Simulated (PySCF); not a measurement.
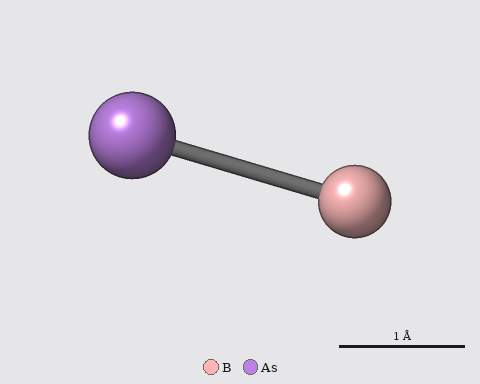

A diatomic species, drawn at its LDA/3-21G (UKS) bond length. Charge 0, triplet. Singly occupied orbitals: π↑ σ↑. Program: PySCF 2.14.0; non-relativistic.

Give the equilibrium distance, the harmonic wavenumber and the dissociation energy to ground-configuration atoms with B2PLYP/3-21G (UKS); HF/3-21G (ROHF); LDA/3-21G (UKS); M06-L/3-21G (UKS); MP2/3-21G (ROHF); PBE/3-21G (UKS); PBE0/3-21G (UKS); SCS-MP2/3-21G (ROHF); r2SCAN/3-21G (UKS).

The species is BAs.

| level | r_e (Å) | ω_e (cm⁻¹) | D_e (eV) |
| --- | --- | --- | --- |
| B2PLYP/3-21G (UKS) | 1.880 | 756 | 2.63 |
| HF/3-21G (ROHF) | 1.852 | 811 | 0.66 |
| LDA/3-21G (UKS) | 1.861 | 774 | 3.97 |
| M06-L/3-21G (UKS) | 1.873 | 763 | 3.03 |
| MP2/3-21G (ROHF) | 1.882 | 792 | 2.07 |
| PBE/3-21G (UKS) | 1.884 | 746 | 3.33 |
| PBE0/3-21G (UKS) | 1.867 | 775 | 2.90 |
| SCS-MP2/3-21G (ROHF) | 1.885 | 780 | 1.93 |
| r2SCAN/3-21G (UKS) | 1.872 | 776 | 3.15 |
